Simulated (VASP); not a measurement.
**How precision settings and plane-wave cutoff change a VASP run on LaIn3**

Aim: find what the precision settings and plane-wave cutoff change for LaIn3, and what they cost. The series runs use LDA. The precision settings tried: PREC = Low; PREC = Medium; PREC = Normal; PREC = Single; PREC = Accurate; LREAL = Auto; ADDGRID = .TRUE.; LASPH = .FALSE.. The plane-wave cutoff tried: ENCUT = 140; ENCUT = 180; ENCUT = 220; ENCUT = 240; ENCUT = 280; ENCUT = 310; ENCUT = 380; ENCUT = 480. The start is a computed cell from the Materials Project.

Main program and level: VASP 6.6.1; LDA; plane waves and PAW (La, In_d).

## 1. Starting point

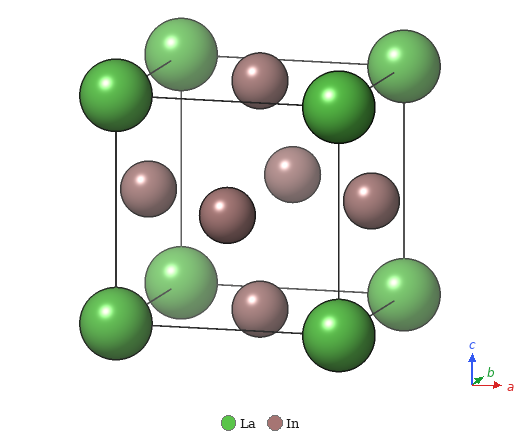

Start, viewed slightly off an axis; lanthanum green, indium brown. Some periodic images of atoms are drawn too.

Coordinates:

```xyz
4
Lattice="4.7741 0.0000 0.0000 0.0000 4.7741 0.0000 0.0000 0.0000 4.7741" Properties=species:S:1:pos:R:3 pbc="T T T"
La    0.0000    0.0000    0.0000
In    2.3870    0.0000    2.3870
In    0.0000    2.3870    2.3870
In    2.3870    2.3870    0.0000
```

## 2. Precision settings: PREC = Low

PREC sets the FFT grids, and LREAL, ADDGRID and LASPH trade speed for accuracy. LDA, the lowest rung, knows the local density alone.

Contents of INCAR:

```
SYSTEM = LaIn3
PREC = Low
ENCUT = 400
EDIFF = 1E-06
NELM = 100
ISMEAR = -1
SIGMA = 0.05
LREAL = .FALSE.
ALGO = Normal
GGA = CA
NBANDS = 31
LASPH = .TRUE.
LORBIT = 11
LWAVE = .FALSE.
LCHARG = .FALSE.
KPAR = 4
ISIF = 2
```

Contents of POSCAR:

```
LaIn3
1.0
    4.7740503900      0.0000000000      0.0000000000
    0.0000000000      4.7740503900      0.0000000000
    0.0000000000      0.0000000000      4.7740503900
La In
1 3
Direct
    0.0000000000      0.0000000000      0.0000000000
    0.5000000000      0.0000000000      0.5000000000
    0.0000000000      0.5000000000      0.5000000000
    0.5000000000      0.5000000000      0.0000000000
```

Contents of KPOINTS:

```
Automatic mesh
0
Gamma
5 5 5
0 0 0
```

The projector-augmented-wave data sets are La and In_d (PBE family, release 64).

Command:

```console
> mpirun -np 4 vasp_std
```

The program printed:

```text
[banner, memory and clock lines left out]
running    4 mpi-ranks, on    1 nodes
 distrk:  each k-point on    1 cores,    4 groups
 distr:  one band on    1 cores,    1 groups

 POSCAR found type information on POSCAR LaIn
 POSCAR found :  2 types and       4 ions
|                                                                             |
|               ----> ADVICE to this user running VASP <----                  |
|                                                                             |
|     You enforced a specific xc type in the INCAR file but a different       |
|     [... a line on the potential file left out ...]
|     I HOPE YOU KNOW WHAT YOU ARE DOING!                                     |
|                                                                             |

 LDA part: xc-table for (Slater(with rela. corr.)+CA(PZ))
 , standard interpolation
 POSCAR, INCAR and KPOINTS ok, starting setup
 FFT: planning ... GRIDC
 FFT: planning ... GRID_SOFT
 FFT: planning ... GRID
 WAVECAR not read
 entering main loop
       N       E                     dE             d eps       ncg     rms          rms(c)
DAV:   1     0.468016687595E+03    0.46802E+03   -0.18528E+04   620   0.200E+03
DAV:   2     0.638350126485E+02   -0.40418E+03   -0.39361E+03   620   0.419E+02
DAV:   3    -0.106733235618E+02   -0.74508E+02   -0.73440E+02   753   0.208E+02
DAV:   4    -0.177932749227E+02   -0.71200E+01   -0.67535E+01  1057   0.580E+01
DAV:   5    -0.181077894407E+02   -0.31451E+00   -0.31358E+00  1100   0.108E+01    0.647E+00
DAV:   6    -0.175095485558E+02    0.59824E+00   -0.26739E+00   929   0.159E+01    0.244E+00
DAV:   7    -0.174641070204E+02    0.45442E-01   -0.22230E-01   961   0.455E+00    0.101E+00
DAV:   8    -0.174532237837E+02    0.10883E-01   -0.32567E-02  1075   0.146E+00    0.428E-01
DAV:   9    -0.174525406735E+02    0.68311E-03   -0.23650E-03   953   0.366E-01    0.198E-01
DAV:  10    -0.174524317831E+02    0.10889E-03   -0.45536E-04  1147   0.164E-01    0.353E-02
DAV:  11    -0.174524278240E+02    0.39591E-05   -0.76483E-05  1057   0.702E-02    0.110E-02
DAV:  12    -0.174524276634E+02    0.16056E-06   -0.57673E-06   762   0.260E-02
   1 F= -.17452428E+02 E0= -.17434221E+02  d E =-.364125E-01
```

Wall time 8.4 s (4 MPI ranks of AMD EPYC 7R43, shared host); peak memory 0.39 GiB.

The logs omit lines about the potential files and the build; timing stands in the text.

OUTCAR, selected parts (step 2):

```text
ion  position               nearest neighbor table
   1  0.000  0.000  0.000-   2 3.38   3 3.38   4 3.38   2 3.38   3 3.38   3 3.38   4 3.38   3 3.38
                             2 3.38   4 3.38   2 3.38   4 3.38
   2  0.500  0.000  0.500-   1 3.38   3 3.38   4 3.38   1 3.38   4 3.38   3 3.38   4 3.38   4 3.38
                             1 3.38   3 3.38   1 3.38   3 3.38
   3  0.000  0.500  0.500-   1 3.38   2 3.38   4 3.38   1 3.38   4 3.38   1 3.38   2 3.38   1 3.38
                             2 3.38   4 3.38   4 3.38   2 3.38
   4  0.500  0.500  0.000-   1 3.38   2 3.38   3 3.38   2 3.38   3 3.38   1 3.38   2 3.38   2 3.38
                             1 3.38   3 3.38   3 3.38   1 3.38

  LATTYP: Found a simple cubic cell.
 ALAT       =     4.7740503900

 Subroutine GETGRP returns: Found 48 space group operations
 (whereof 48 operations were pure point group operations)

The static configuration has the point symmetry O_h .

 Found     10 irreducible k-points:

   k-points           NKPTS =     10   k-points in BZ     NKDIM =     10   number of bands    NBANDS=     31

   dimension x,y,z NGX =    24 NGY =   24 NGZ =   24
   dimension x,y,z NGXF=    28 NGYF=   28 NGZF=   28

   ENCUT  =  400.0 eV  29.40 Ry    5.42 a.u.   7.79  7.79  7.79*2*pi/ulx,y,z

   NELECT =      50.0000    total number of electrons

 k-points in reciprocal lattice and weights: Automatic mesh
   0.00000000  0.00000000  0.00000000       0.008
   0.20000000  0.00000000  0.00000000       0.048
   0.40000000  0.00000000  0.00000000       0.048
   0.20000000  0.20000000  0.00000000       0.096
   0.40000000  0.20000000  0.00000000       0.192
   0.40000000  0.40000000  0.00000000       0.096
   0.20000000  0.20000000  0.20000000       0.064
   0.40000000  0.20000000  0.20000000       0.192
   0.40000000  0.40000000  0.20000000       0.192
   0.40000000  0.40000000  0.40000000       0.064

 average (electrostatic) potential at core
       1 -96.1525       2 -92.9275       3 -92.9275       4 -92.9275

 E-fermi :   7.5739

 k-point     1 :       0.0000    0.0000    0.0000
  band No.  band energies     occupation
    ...
     21       4.6917      2.00000
     22       4.6917      2.00000
     23       6.7368      2.00000
     24       6.7368      2.00000
     25       6.7368      2.00000
     26       9.2514      0.00000
     27       9.2514      0.00000
     28       9.2514      0.00000
     29       9.7874      0.00000
     30      10.0305      0.00000
    ...

 k-point     2 :       0.2000    0.0000    0.0000
  band No.  band energies     occupation
    ...
     21       3.6556      2.00000
     22       4.9102      2.00000
     23       6.6544      2.00000
     24       6.6544      2.00000
     25       7.4714      1.77183
     26       8.4791      0.00000
     27       8.9454      0.00000
     28       8.9454      0.00000
     29       9.7774      0.00000
     30       9.8685      0.00000
    ...

 k-point     3 :       0.4000    0.0000    0.0000
  band No.  band energies     occupation
    ...
     21       2.0519      2.00000
     22       5.5133      2.00000
     23       6.4464      2.00000
     24       6.4464      2.00000
     25       7.0780      1.99990
     26       8.8730      0.00000
     27       8.9058      0.00000
     28       8.9058      0.00000
     29       9.7651      0.00000
     30       9.8594      0.00000
    ...

  Total       -2.8157423     -2.8157423     -2.8157423     -0.0000000     -0.0000000      0.0000000
  in kB      -41.4612590    -41.4612590    -41.4612590     -0.0000000     -0.0000000      0.0000000
  external PRESSURE =     -41.4612590 kB  Pullay stress =       0.0000000 kB

  energy-cutoff  :      400.00
  volume of cell :      108.81
      direct lattice vectors                 reciprocal lattice vectors
     4.774050390  0.000000000  0.000000000     0.209465740  0.000000000  0.000000000
     0.000000000  4.774050390  0.000000000     0.000000000  0.209465740  0.000000000
     0.000000000  0.000000000  4.774050390     0.000000000  0.000000000  0.209465740

 POSITION                                       TOTAL-FORCE (eV/Angst)
 -----------------------------------------------------------------------------------
      0.00000      0.00000      0.00000         0.000000      0.000000      0.000000
      2.38703      0.00000      2.38703         0.000000      0.000000      0.000000
      0.00000      2.38703      2.38703         0.000000      0.000000      0.000000
      2.38703      2.38703      0.00000         0.000000      0.000000      0.000000
 -----------------------------------------------------------------------------------
    total drift:                                0.000000      0.000000     -0.000000

  FREE ENERGIE OF THE ION-ELECTRON SYSTEM (eV)
  ---------------------------------------------------
  free  energy   TOTEN  =       -17.4524276634 eV

  energy  without entropy=      -17.4160151794  energy(sigma->0) =      -17.43422142

 total charge
# of ion       s       p       d       f       tot
--------------------------------------------------
    1        2.037   5.597   0.834   0.100   8.568
    2        0.955   0.615   9.843   0.000  11.413
    3        0.955   0.615   9.843   0.000  11.413
    4        0.955   0.615   9.843   0.000  11.413
--------------------------------------------------
tot          4.901   7.442  30.363   0.100  42.805

[... 3 further parts left out ...]
```

The k-mesh is coarse for a metal. The PAW data sets were made with PBE, though LDA sets exist; this is a small mismatch.

Numbers from this step:

| Item | Value |
| --- | --- |
| SCF cycles | 12 |
| electrons | 50 |
| bands | 31 |
| irreducible k-points | 10 |
| symmetry operations | 48 |
| free energy (TOTEN) | -17.45 eV |
| energy at zero smearing | -17.43 eV |
| Fermi energy | 7.574 eV |
| pressure | -4.146 GPa |
| metallic | yes |

The series starts at -4.3586 eV an atom and -4.15 GPa, after 12 cycles in 8.4 s.

## 3. Precision settings: PREC = Medium

INCAR: that of step 2 with these lines changed.

```diff
@@ -1,3 +1,3 @@
 SYSTEM = LaIn3
-PREC = Low
+PREC = Medium
 ENCUT = 400
```

POSCAR is that of step 2.

KPOINTS is that of step 2.

Command:

```console
> mpirun -np 4 vasp_std
```

The program printed:

```text
[banner, memory and clock lines left out]
running    4 mpi-ranks, on    1 nodes
[...]
[... a notice as in an earlier step ...]

 LDA part: xc-table for (Slater(with rela. corr.)+CA(PZ))
 , standard interpolation
 POSCAR, INCAR and KPOINTS ok, starting setup
[...]
entering main loop
       N       E                     dE             d eps       ncg     rms          rms(c)
DAV:   1     0.468017589497E+03    0.46802E+03   -0.18528E+04   620   0.200E+03
DAV:   2     0.638382490204E+02   -0.40418E+03   -0.39361E+03   620   0.418E+02
DAV:   3    -0.106696746210E+02   -0.74508E+02   -0.73440E+02   753   0.208E+02
DAV:   4    -0.177896266768E+02   -0.71200E+01   -0.67534E+01  1057   0.580E+01
[...]
DAV:  10    -0.174483404374E+02    0.11008E-03   -0.46145E-04  1123   0.165E-01    0.337E-02
DAV:  11    -0.174483361436E+02    0.42938E-05   -0.78573E-05  1057   0.717E-02    0.113E-02
DAV:  12    -0.174483360136E+02    0.12996E-06   -0.56442E-06   762   0.258E-02
   1 F= -.17448336E+02 E0= -.17430130E+02  d E =-.364128E-01
```

Wall time 9.2 s (4 MPI ranks); peak memory 0.46 GiB.

From OUTCAR (step 3):

```text
  Total       -2.7637116     -2.7637116     -2.7637116      0.0000000      0.0000000     -0.0000000
  in kB      -40.6951178    -40.6951178    -40.6951178      0.0000000      0.0000000     -0.0000000
  external PRESSURE =     -40.6951178 kB  Pullay stress =       0.0000000 kB

 POSITION                                       TOTAL-FORCE (eV/Angst)
 -----------------------------------------------------------------------------------
      0.00000      0.00000      0.00000         0.000000      0.000000      0.000000
      2.38703      0.00000      2.38703         0.000000      0.000000      0.000000
      0.00000      2.38703      2.38703         0.000000      0.000000      0.000000
      2.38703      2.38703      0.00000         0.000000      0.000000      0.000000
 -----------------------------------------------------------------------------------
    total drift:                               -0.000000      0.000000      0.000000

  FREE ENERGIE OF THE ION-ELECTRON SYSTEM (eV)
  ---------------------------------------------------
  free  energy   TOTEN  =       -17.4483360136 eV

  energy  without entropy=      -17.4119232429  energy(sigma->0) =      -17.43012963

[... 2 parts as in an earlier step ...]

[... 1 further part left out ...]
[key lines of the parts left out:]
E-fermi :   7.5739
```

Against the first of the series the energy moves by +1.02 meV an atom and the pressure by +0.08 GPa, after 12 cycles in 9.2 s.

## 4. Precision settings: PREC = Normal

INCAR: that of step 3 with these lines changed.

```diff
@@ -1,3 +1,3 @@
 SYSTEM = LaIn3
-PREC = Medium
+PREC = Normal
 ENCUT = 400
```

POSCAR is that of step 3.

KPOINTS is that of step 3.

Command:

```console
> mpirun -np 4 vasp_std
```

The program printed:

```text
[... set-up lines as in an earlier step ...]
 entering main loop
       N       E                     dE             d eps       ncg     rms          rms(c)
DAV:   1     0.468016975504E+03    0.46802E+03   -0.18528E+04   620   0.200E+03
DAV:   2     0.638380241581E+02   -0.40418E+03   -0.39361E+03   620   0.418E+02
DAV:   3    -0.106698607290E+02   -0.74508E+02   -0.73440E+02   753   0.208E+02
DAV:   4    -0.177897741098E+02   -0.71199E+01   -0.67534E+01  1057   0.580E+01
[...]
DAV:  10    -0.174484811808E+02    0.11004E-03   -0.46138E-04  1123   0.165E-01    0.337E-02
DAV:  11    -0.174484768970E+02    0.42837E-05   -0.78544E-05  1057   0.717E-02    0.113E-02
DAV:  12    -0.174484767672E+02    0.12989E-06   -0.56433E-06   762   0.258E-02
   1 F= -.17448477E+02 E0= -.17430270E+02  d E =-.364127E-01
```

Run time: 9.4 s. Hardware: 4 MPI ranks; peak memory 0.46 GiB; 34 s of CPU time.

Parts of OUTCAR (step 4):

```text
  Total       -2.7425431     -2.7425431     -2.7425431      0.0000000      0.0000000     -0.0000000
  in kB      -40.3834159    -40.3834159    -40.3834159      0.0000000      0.0000000     -0.0000000
  external PRESSURE =     -40.3834159 kB  Pullay stress =       0.0000000 kB

 POSITION                                       TOTAL-FORCE (eV/Angst)
 -----------------------------------------------------------------------------------
      0.00000      0.00000      0.00000         0.000000      0.000000      0.000000
      2.38703      0.00000      2.38703         0.000000      0.000000      0.000000
      0.00000      2.38703      2.38703         0.000000      0.000000      0.000000
      2.38703      2.38703      0.00000         0.000000      0.000000      0.000000
 -----------------------------------------------------------------------------------
    total drift:                                0.000000     -0.000000     -0.000000

  FREE ENERGIE OF THE ION-ELECTRON SYSTEM (eV)
  ---------------------------------------------------
  free  energy   TOTEN  =       -17.4484767672 eV

  energy  without entropy=      -17.4120640503  energy(sigma->0) =      -17.43027041

[... 2 parts as in an earlier step ...]

[... 1 further part left out ...]
[key lines of the parts left out:]
E-fermi :   7.5739
```

Against the first of the series the energy moves by +0.99 meV an atom and the pressure by +0.11 GPa, after 12 cycles in 9.4 s.

## 5. Precision settings: PREC = Single

INCAR: that of step 4 with these lines changed.

```diff
@@ -1,3 +1,3 @@
 SYSTEM = LaIn3
-PREC = Normal
+PREC = Single
 ENCUT = 400
```

POSCAR is that of step 4.

KPOINTS is that of step 4.

Command:

```console
> mpirun -np 4 vasp_std
```

The program printed:

```text
[... set-up lines as in an earlier step ...]
 entering main loop
       N       E                     dE             d eps       ncg     rms          rms(c)
DAV:   1     0.468015461989E+03    0.46802E+03   -0.18528E+04   620   0.200E+03
DAV:   2     0.638348200295E+02   -0.40418E+03   -0.39361E+03   620   0.419E+02
DAV:   3    -0.106727939727E+02   -0.74508E+02   -0.73440E+02   753   0.208E+02
DAV:   4    -0.177927664309E+02   -0.71200E+01   -0.67534E+01  1057   0.580E+01
[...]
DAV:  10    -0.174517214840E+02    0.10923E-03   -0.45027E-04  1147   0.163E-01    0.340E-02
DAV:  11    -0.174517175094E+02    0.39746E-05   -0.76219E-05  1049   0.698E-02    0.110E-02
DAV:  12    -0.174517173560E+02    0.15331E-06   -0.57243E-06   770   0.258E-02
   1 F= -.17451717E+02 E0= -.17433512E+02  d E =-.364114E-01
```

It took 9.4 s on 4 MPI ranks; peak memory 0.43 GiB; 35 s of CPU time.

OUTCAR, selected parts (step 5):

```text
  Total       -2.7903329     -2.7903329     -2.7903329     -0.0000000      0.0000000      0.0000000
  in kB      -41.0871104    -41.0871104    -41.0871104     -0.0000000      0.0000000      0.0000000
  external PRESSURE =     -41.0871104 kB  Pullay stress =       0.0000000 kB

 POSITION                                       TOTAL-FORCE (eV/Angst)
 -----------------------------------------------------------------------------------
      0.00000      0.00000      0.00000         0.000000      0.000000      0.000000
      2.38703      0.00000      2.38703         0.000000      0.000000      0.000000
      0.00000      2.38703      2.38703         0.000000      0.000000      0.000000
      2.38703      2.38703      0.00000         0.000000      0.000000      0.000000
 -----------------------------------------------------------------------------------
    total drift:                                0.000000      0.000000      0.000000

  FREE ENERGIE OF THE ION-ELECTRON SYSTEM (eV)
  ---------------------------------------------------
  free  energy   TOTEN  =       -17.4517173560 eV

  energy  without entropy=      -17.4153059973  energy(sigma->0) =      -17.43351168

[... 2 parts as in an earlier step ...]

[... 1 further part left out ...]
[key lines of the parts left out:]
E-fermi :   7.5739
```

Against the first of the series the energy moves by +0.18 meV an atom and the pressure by +0.04 GPa, after 12 cycles in 9.4 s.

## 6. Precision settings: PREC = Accurate

INCAR: that of step 5 with these lines changed.

```diff
@@ -1,3 +1,3 @@
 SYSTEM = LaIn3
-PREC = Single
+PREC = Accurate
 ENCUT = 400
```

POSCAR is that of step 5.

KPOINTS is that of step 5.

Command:

```console
> mpirun -np 4 vasp_std
```

The program printed:

```text
[... set-up lines as in an earlier step ...]
 entering main loop
       N       E                     dE             d eps       ncg     rms          rms(c)
DAV:   1     0.468017447827E+03    0.46802E+03   -0.18528E+04   620   0.200E+03
DAV:   2     0.638376731665E+02   -0.40418E+03   -0.39361E+03   620   0.418E+02
DAV:   3    -0.106699438653E+02   -0.74508E+02   -0.73440E+02   753   0.208E+02
DAV:   4    -0.177898495927E+02   -0.71199E+01   -0.67534E+01  1057   0.580E+01
[...]
DAV:  10    -0.174485638393E+02    0.11017E-03   -0.46144E-04  1123   0.165E-01    0.337E-02
DAV:  11    -0.174485595487E+02    0.42907E-05   -0.78570E-05  1057   0.717E-02    0.113E-02
DAV:  12    -0.174485594182E+02    0.13045E-06   -0.56450E-06   762   0.258E-02
   1 F= -.17448559E+02 E0= -.17430353E+02  d E =-.364124E-01
```

Elapsed: 14 s, on 4 MPI ranks; peak memory 0.55 GiB.

OUTCAR, selected parts (step 6):

```text
  Total       -2.7421891     -2.7421891     -2.7421891     -0.0000000     -0.0000000      0.0000000
  in kB      -40.3782035    -40.3782035    -40.3782035     -0.0000000     -0.0000000      0.0000000
  external PRESSURE =     -40.3782035 kB  Pullay stress =       0.0000000 kB

  FREE ENERGIE OF THE ION-ELECTRON SYSTEM (eV)
  ---------------------------------------------------
  free  energy   TOTEN  =       -17.4485594182 eV

  energy  without entropy=      -17.4121469926  energy(sigma->0) =      -17.43035321

[... 3 parts as in an earlier step ...]

[... 1 further part left out ...]
[key lines of the parts left out:]
E-fermi :   7.5739
```

Against the first of the series the energy moves by +0.97 meV an atom and the pressure by +0.11 GPa, after 12 cycles in 14 s.

[end of part 1 of 3]

[Lines on the potential files, build, host, timing and source positions are cut from VASP's logs without a mark.]

[Logs are printed without paths, hosts, clocks, repeated set-up lines and the standing remarks that a program may print on its own settings, such as how far it seeks lower states.]

[Hosts, paths, dates, database ids (printed as entryN), source tags and the programs' standing remarks are cut or masked in the printed files.]

[A measured line is paired with the nearest computed mode of its activity, which favours agreement.]

[In band tables of VASP the shares of atoms and orbitals are scaled to a sum of 1 inside the atoms' spheres.]
